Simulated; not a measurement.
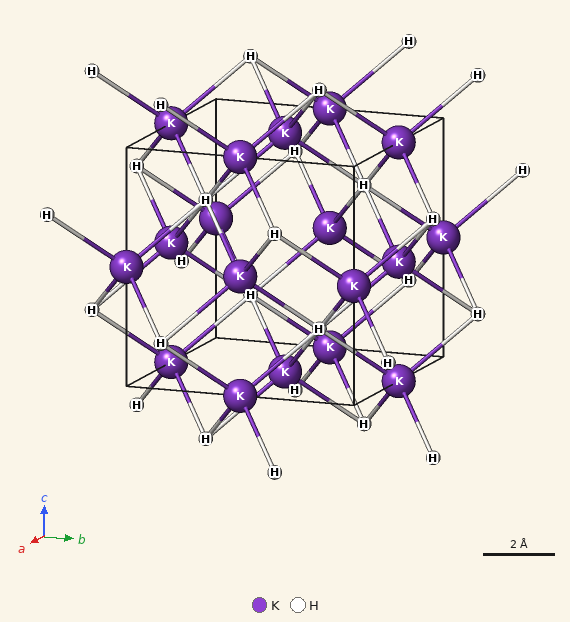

The structure as given in the input (ball-and-stick view of the cell of the calculation, seen slightly off an axis; neighbours outside the cell are drawn fainter). Near neighbours in the crystal (not all of them lie inside the picture): K has 4 H at 3.01 Å; H has 6 K at 3.01 Å.

## K3H2: single-point calculation

The run: single-point calculation of K3H2 (10 atoms in the cell). Method and program: DFT, PBE, plane waves, norm-conserving potentials, no spin polarisation.

The structure was made by swapping elements on the sites of another compound; it need not be a known phase.

### Input file
```yaml
crystal:
  lattice:
    - [6.9515548905, 0.0, 0.0]
    - [0.0, 6.9515548905, 0.0]
    - [0.0, 0.0, 6.9515548905]
  atoms:
    - { symbol: K, position: [0.0, 0.5, 0.5] }
    - { symbol: K, position: [0.0, 0.5, 0.0] }
    - { symbol: K, position: [0.5, 0.0, 0.5] }
    - { symbol: K, position: [0.0, 0.0, 0.5] }
    - { symbol: K, position: [0.5, 0.0, 0.0] }
    - { symbol: K, position: [0.5, 0.5, 0.0] }
    - { symbol: H, position: [0.25, 0.25, 0.25] }
    - { symbol: H, position: [0.25, 0.75, 0.75] }
    - { symbol: H, position: [0.75, 0.75, 0.25] }
    - { symbol: H, position: [0.75, 0.25, 0.75] }
basis:
  ecutwfc: 420
kpoints:
  mp_grid: { grid: [6, 6, 6] }
hamiltonian:
  xc: pbe
  pseudopotentials: { kind: nc }
scf:
  occupations: { method: tetrahedron_uncorrected }
output:
  forces: true
  eigenvalues: true
  stress: true
```

Hardware: 1 thread of Intel Xeon @ 2.50GHz (Skylake/Cascade Lake), 192 GiB of memory available, shared host.

Launch command:
```bash
dft run input.yaml --threads 1 --pin off --max-ram 2560MiB --backend cpu --events-out ev --progress --plain --runs-dir out
```

### What the program printed
```
Warning: basis.ecutwfc = 420 eV is below the records' recommended 979.609905 eV, and the density's cutoff is lower with it unless basis.ecutrho_ratio is high enough to keep the records' density cutoff: compare with a run at a higher cutoff
Engine: dft, x86_64-unknown-linux-gnu
Pseudopotentials: kind: nc
Pseudopotential: K, nc, valence charge 9, recommended cutoff 850 eV (normal), K.nc.paw
Pseudopotential: H, nc, valence charge 1, recommended cutoff 979.609905 eV (normal), H.nc.paw
Functional definition: PBE
  parameter kappa = 0.804
  parameter beta = 0.06672455060314922
  exchange = pbe_x(kappa = kappa, mu = beta*pi^2/3)
  correlation = pbe_c(beta = beta)
Crystal: 10 atoms, lattice volume = 335.928 Å³
Basis set: ecut = 420 eV, 6619 PW (Γ), exchange–correlation on 96×96×96 points (8 copies of the dense FFT grid, shifted against one another)
Bands: 39, of which v1, the nominal top of the filled ones, is band 29 counted from 1 (28 counted from 0)
Symmetry: 48 space group operations
Space group: Pn-3m (ITA 224), of the structure as read, at distance tolerance 7.0e-5 Å
k-points: 20 of 216
Non-local potential: K, projectors of the file, l = 0: 2, l = 1: 2, l = 2: 2
Non-local potential: H, projectors of the file, l = 0: 2, l = 1: 1
Initial density: superposition of atomic densities (chi_scale 0.1, normalization cell, long waves kept (reshape's long-wave potential 0.00 eV rms))
Initial wavefunctions: pseudopotential atomic-orbital guess
Functional: x = pbe(κ = 0.804, μ = 0.2195149727645171), c = pbe(β = 0.06672455060314922)
SCF iter   1: F=—  HF=-4676.293733 eV  |F-HF|=—  |Δ(HF+E_count)|=         —  Δρ=3.08e-2  dr2=5.63e0  ethr=3.10e-3  ⟨swp⟩=12.5  Hψ=4938  notcnv=0  defer=7
preconditioner: auto → Kerker (q_TF=auto, 2.036 Å⁻¹)  [metal: no gap  n_scr=56 (ndim 8)  ℏωp=6.4 eV  f_vac=0.000]
SCF iter   2: F=—  HF=-4674.875648 eV  |F-HF|=—  |Δ(HF+E_count)|=    1.42e0  Δρ=1.47e-2  dr2=1.85e0  ethr=3.10e-3  ⟨swp⟩=2.6  Hψ=1203  notcnv=0  defer=56
SCF iter   3: F=—  HF=-4674.317794 eV  |F-HF|=—  |Δ(HF+E_count)|=   5.58e-1  Δρ=5.28e-3  dr2=1.02e-1  ethr=3.10e-3  ⟨swp⟩=3.2  Hψ=1047  notcnv=0  defer=56
SCF iter   4: F=—  HF=-4674.357962 eV  |F-HF|=—  |Δ(HF+E_count)|=   4.02e-2  Δρ=1.07e-3  dr2=8.32e-3  ethr=1.76e-4  ⟨swp⟩=3.7  Hψ=1219  notcnv=0  defer=53
SCF iter   5: F=—  HF=-4674.360838 eV  |F-HF|=—  |Δ(HF+E_count)|=   2.88e-3  Δρ=4.11e-4  dr2=1.41e-3  ethr=1.43e-5  ⟨swp⟩=4.8  Hψ=1583  notcnv=0  defer=51
SCF iter   6: F=—  HF=-4674.361129 eV  |F-HF|=—  |Δ(HF+E_count)|=   2.92e-4  Δρ=1.60e-4  dr2=2.32e-4  ethr=2.44e-6  ⟨swp⟩=4.4  Hψ=1458  notcnv=0  defer=51
SCF iter   7: F=—  HF=-4674.361195 eV  |F-HF|=—  |Δ(HF+E_count)|=   6.54e-5  Δρ=5.93e-5  dr2=4.01e-5  ethr=4.00e-7  ⟨swp⟩=2.8  Hψ=1018  notcnv=0  defer=51
SCF iter   8: F=—  HF=-4674.361270 eV  |F-HF|=—  |Δ(HF+E_count)|=   7.53e-5  Δρ=2.24e-5  dr2=5.77e-6  ethr=6.91e-8  ⟨swp⟩=3.7  Hψ=1146  notcnv=0  defer=51
SCF iter   9: F=—  HF=-4674.361272 eV  |F-HF|=—  |Δ(HF+E_count)|=   1.73e-6  Δρ=9.24e-6  dr2=6.51e-7  ethr=9.95e-9  ⟨swp⟩=3.3  Hψ=1075  notcnv=0  defer=51
SCF iter  10: F=-4674.361273 eV  HF=-4674.361273 eV  |F-HF|=8.53e-8  |Δ(HF+E_count)|=   8.76e-7  Δρ=2.74e-6  dr2=2.62e-8  ethr=1.72e-10  ⟨swp⟩=14.4  Hψ=4136  notcnv=0
SCF 1 converged in 10 iterations: F = -4674.361273 eV  dr2 = 2.62e-8
```

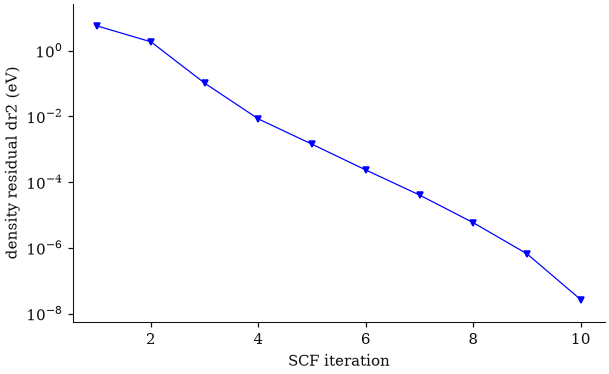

Convergence of the self-consistent field: density residual dr2 against the SCF iteration. The residual falls at every step.

```
SCF converged after 10 iterations
Free energy (F): -4674.361273 eV
Harris-Foulkes:  -4674.361273 eV  (|F-HF|=8.53e-8)
Internal energy: -4674.357974 eV  (E = F + TS)
E sigma→0 (E₀):  -4674.361273 eV
Entropy (-TS):   -0.003299 eV (-0.330 meV/atom)
Fermi energy:    3.483192 eV
--- Per-component energies (eV) ---
  E_band       = -798.828384
  E_kinetic    = 1698.787947
  E_local      = -5057.856447  (includes V_loc(G=0)·N_el)
  E_nonlocal   = 586.446784
  E_hartree    = 1467.131604
  E_xc         = -745.328563
  E_vxc        = -960.473737  (∫ρ·V_xc dr)
  E_ewald      = -2623.539298
  E_smearing   = -0.003299  (= −TS)
  E_closure    = -0.000000  (closes the sum)
  Σ components = -4674.361273   (vs F -4674.361273, Δ=0.00e0)
--- Forces (eV/Å), atoms counted from 1 ---
  atom   1  K      0.00000000    -0.00000000    -0.00000000
  atom   2  K      0.00000000     0.00000000    -0.00000000
  atom   3  K      0.00000000     0.00000000     0.00000000
  atom   4  K      0.00000000    -0.00000000     0.00000000
  atom   5  K      0.00000000    -0.00000000     0.00000000
  atom   6  K      0.00000000     0.00000000     0.00000000
  atom   7  H      0.00000000    -0.00000000     0.00000000
  atom   8  H      0.00000000     0.00000000     0.00000000
  atom   9  H      0.00000000    -0.00000000     0.00000000
  atom  10  H      0.00000000     0.00000000     0.00000000
  max |Σ_I F_I| component: 3.47e-18 eV/Å
--- Stress (GPa, compression-positive) ---
        0.056886       0.000000       0.000000
        0.000000       0.056886       0.000000
        0.000000       0.000000       0.056886
  P = ⅓ Tr σ = 0.0569 GPa (0.569 kbar)
--- Band table (eV; the first three rows and the last of 20) ---
  k-point 0: bands = ["-29.1477", "-29.1285", "-29.1285", "-29.0843", "-29.0843", "-29.0545", "-13.0112", "-13.0112", "-13.0112", "-12.9920", "-12.9920", "-12.9920", "-12.6088", "-12.6088", "-12.6088", "-12.5932", "-12.5932", "-12.5932", "-12.4782", "-12.4782", "-12.4782", "-12.4709", "-12.4709", "-12.4709", "-0.8077", "0.3509", "0.3509", "0.3509", "3.8685", "3.8685", "3.9565", "4.2391", "4.2391", "4.2391", "4.6734", "5.8924", "5.8924", "5.8924", "6.2140"]
  k-point 1: bands = ["-29.1498", "-29.1286", "-29.1270", "-29.0730", "-29.0729", "-29.0563", "-13.0094", "-13.0094", "-12.9926", "-12.9926", "-12.9783", "-12.9592", "-12.6138", "-12.6079", "-12.6079", "-12.5943", "-12.5943", "-12.5928", "-12.5144", "-12.5031", "-12.4783", "-12.4783", "-12.4720", "-12.4720", "-0.7387", "0.2702", "0.3533", "0.3533", "3.5925", "4.0034", "4.0327", "4.2304", "4.2304", "4.3712", "4.7545", "5.9518", "5.9658", "5.9658", "6.0445"]
  k-point 2: bands = ["-29.1443", "-29.1344", "-29.1178", "-29.0861", "-29.0669", "-29.0594", "-13.0049", "-13.0049", "-12.9948", "-12.9948", "-12.8876", "-12.8685", "-12.6515", "-12.6119", "-12.6054", "-12.6054", "-12.5973", "-12.5973", "-12.5911", "-12.5652", "-12.4782", "-12.4782", "-12.4744", "-12.4744", "-0.5389", "0.0461", "0.3539", "0.3539", "3.4486", "3.9099", "4.2064", "4.2064", "4.3197", "4.3823", "5.3627", "5.4926", "5.5555", "6.1728", "6.1728"]
  k-point 19: bands = ["-29.1110", "-29.1110", "-29.1110", "-29.1110", "-29.1110", "-29.1110", "-12.7585", "-12.7585", "-12.7585", "-12.7552", "-12.7552", "-12.7552", "-12.7334", "-12.7334", "-12.7334", "-12.7331", "-12.7331", "-12.7331", "-12.6308", "-12.6256", "-12.5891", "-12.5891", "-12.5889", "-12.5889", "0.1162", "0.1162", "0.1162", "0.1521", "3.1992", "3.1992", "3.1992", "3.2634", "6.6532", "6.6763", "6.6763", "6.6763", "6.8661", "6.8661", "6.8662"]
```

### Key numbers

| quantity | value |
| --- | --- |
| outcome | converged |
| space group (tolerance 0.01 Å) | Pn-3m (224) |
| electrons treated | 58 |
| free energy | −4674.3613 eV |
| Fermi energy | 3.483 eV |
| gap on the k-point mesh | none (metallic) |
| pressure | 0.06 GPa |
| largest force (length of the vector) | under 0.001 eV/Å |
| wall time | 19 s |
| peak memory | 0.52 GiB |

### Remarks

Settings chosen away from the usual ones: hamiltonian.pseudopotentials set to {"kind": "nc"}; scf.occupations.width removed; scf.occupations.method set to tetrahedron_uncorrected (from gaussian). These settings are looser than, or depart from, a standard set-up, so the numbers are not reference values for this system. Warnings of the run: the cutoff is below the recommended one.
